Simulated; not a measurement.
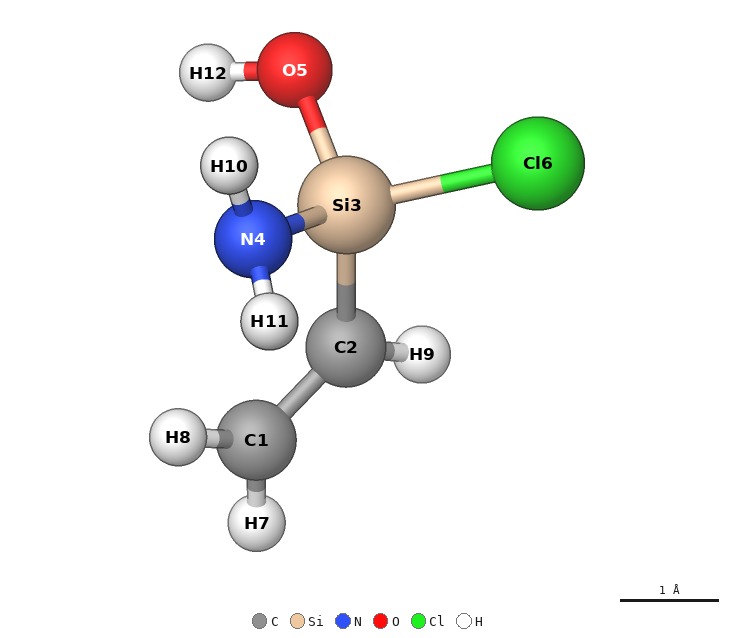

The atoms are numbered. Computed geometry: PBE0-D4/def2-TZVP optimisation. No frequency run is at hand to confirm it as a minimum.

Give these bond angles: C2–C1–H7, C2–C1–H8, C1–C2–Si3, C1–C2–H9, Si3–C2–H9, C2–Si3–N4, C2–Si3–O5, C2–Si3–Cl6, N4–Si3–O5, N4–Si3–Cl6, O5–Si3–Cl6, Si3–N4–H10, Si3–N4–H11, Si3–O5–H12.

| angle | degrees |
| --- | --- |
| C2–C1–H7 | 122.2 |
| C2–C1–H8 | 121.5 |
| C1–C2–Si3 | 123.0 |
| C1–C2–H9 | 118.6 |
| Si3–C2–H9 | 118.4 |
| C2–Si3–N4 | 108.9 |
| C2–Si3–O5 | 114.5 |
| C2–Si3–Cl6 | 107.3 |
| N4–Si3–O5 | 108.9 |
| N4–Si3–Cl6 | 114.4 |
| O5–Si3–Cl6 | 103.0 |
| Si3–N4–H10 | 118.4 |
| Si3–N4–H11 | 119.4 |
| Si3–O5–H12 | 115.8 |

Timing: the PBE0-D4/def2-TZVP relaxation behind this (12 atoms in its input) took 20 s of wall time on one NVIDIA H100 GPU, with 2 threads of AMD EPYC 7R13. The host and GPU were shared, and the program was a development build.
